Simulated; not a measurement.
# r2SCAN0/def2-TZVPPD run of NH3 (ammonia)

Aim: the electronic atomisation energy of NH3 (ammonia) at r2SCAN0/def2-TZVPPD, from 3 runs. 

The results are computed with an electronic-structure code.

### Step 1. The system as given

NH3: 4 atoms, total charge 0, spin state singlet. SMILES: `N`. The shape is that of a PBE0-D4/def2-TZVP optimisation.

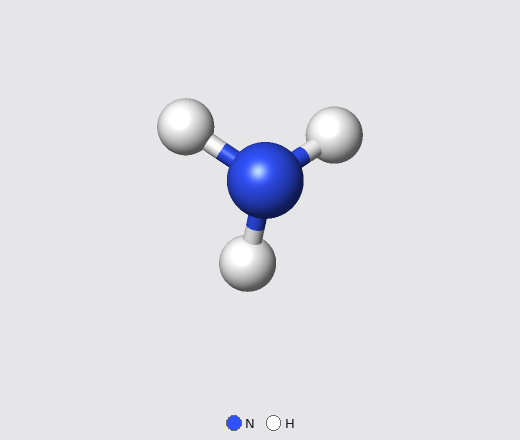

Viewed from a chosen angle; nitrogen blue, hydrogen white.

### Step 2. A single-point energy at r2SCAN0/def2-TZVPPD

Contents of run.yaml:

```yaml
crystal:
  periodic: [false, false, false]
  atoms:
    - symbol: "N"
      position_ang: [-0.069910, 0.249470, 0.110930]
    - symbol: H
      position_ang: [0.490470, -0.301820, 0.749180]
    - symbol: H
      position_ang: [-0.887480, -0.301940, -0.118910]
    - symbol: H
      position_ang: [0.466920, 0.354280, -0.741200]
basis:
  gaussian: {orbitals: def2-TZVPPD.json}
hamiltonian: {xc: {name: r2SCAN0}}
accuracy: high
output: {orbitals: {seedname: orbitals}}
```

The basis set def2-TZVPPD is read from a file made from the Basis Set Exchange's data (not shown).

Started as:

```bash
dft run run.yaml --threads 1 --pin off --max-ram 3480MiB --events-out events.jsonl --progress --plain --runs-dir runs
```

Log:

```text
Warning: RAYON_NUM_THREADS=1 ignored (pool sized by the plan → 1); use --threads N
Functional definition: r2SCAN0
  name "r2SCAN0"
  parameter a = 0.25
  parameter k0 = 0.174
  parameter k1 = 0.065
  parameter a1 = 4.9479
  exchange = (1 - a)*r2scan_x(k0 = k0, k1 = k1, a1 = a1) + a*exact_x
  correlation = r2scan_c
1413 factors; integrals over basis functions are off by at most 3.1e-9 eV
mean field evaluation 1: about -1533.7548 eV, gradient 5.1e1 eV
mean field evaluation 2: about -1530.5628 eV, gradient 6.2e1 eV
mean field evaluation 4: about -1538.5998 eV, gradient 2.9e-1 eV
mean field evaluation 8: about -1538.5999 eV, gradient 4.7e-3 eV
mean field evaluation 16: about -1538.5999 eV, gradient 1.5e-7 eV
mean field -1538.59991066 eV, -56.5425038163 hartree, gradient 1.5e-8 eV, S^2 0.000000; 0 other end points of the search recorded, 0 dependent functions left out
reference -1538.59991119 eV, -56.5425038358 hartree; 5, 5 occupied and 83, 83 virtual orbitals, 1413 factors
Total energy: -1538.59991119 eV, -56.5425038358 hartree
```

Wall time 3.6 s (1 thread of Arm Neoverse V1, shared host); peak memory 0.18 GiB.

### Step 3. The H atom, same level

Contents of in.yaml:

```yaml
crystal:
  periodic: [false, false, false]
  atoms:
    - {symbol: H, position_ang: [0.000000, 0.000000, 0.000000]}
basis:
  gaussian:
    orbitals: def2-TZVPPD.json
total_charge: 0
magnetization:
  spin_polarized: true
  initial_magnetization: 1
hamiltonian:
  xc: {name: r2SCAN0}
accuracy: high
```

The basis set def2-TZVPPD is read from a file made from the Basis Set Exchange's data (not shown).

Run the same way, it converges to -0.49987 Eh (log not shown).

### Step 4. The N atom

Contents of input.yaml:

```yaml
crystal:
  periodic: [false, false, false]
  atoms:
    - {symbol: N, position_ang: [0.000000, 0.000000, 0.000000]}
basis:
  gaussian:
    orbitals: def2-TZVPPD.json
magnetization:
  spin_polarized: true
  initial_magnetization: 3
hamiltonian:
  xc: {name: r2SCAN0}
accuracy: high
```

The basis set def2-TZVPPD is read from a file made from the Basis Set Exchange's data (not shown).

Run the same way, it converges to -54.58149 Eh (log not shown).

### Step 5. What came out

Level: r2SCAN0/def2-TZVPPD.

```
                     quantity         value
       molecule: total energy  -56.54250 Eh
        molecule: HOMO energy      -7.92 eV
        molecule: LUMO energy       0.95 eV
      molecule: HOMO–LUMO gap       8.87 eV
         H atom: total energy   -0.49987 Eh
                 H atom: ⟨S²⟩         0.750
         N atom: total energy  -54.58149 Eh
                 N atom: ⟨S²⟩         3.755
electronic atomisation energy     12.555 eV
```

In words: Taking the molecule apart into free atoms costs 12.56 eV (1211 kJ/mol), before zero-point energy and without spin-orbit coupling.
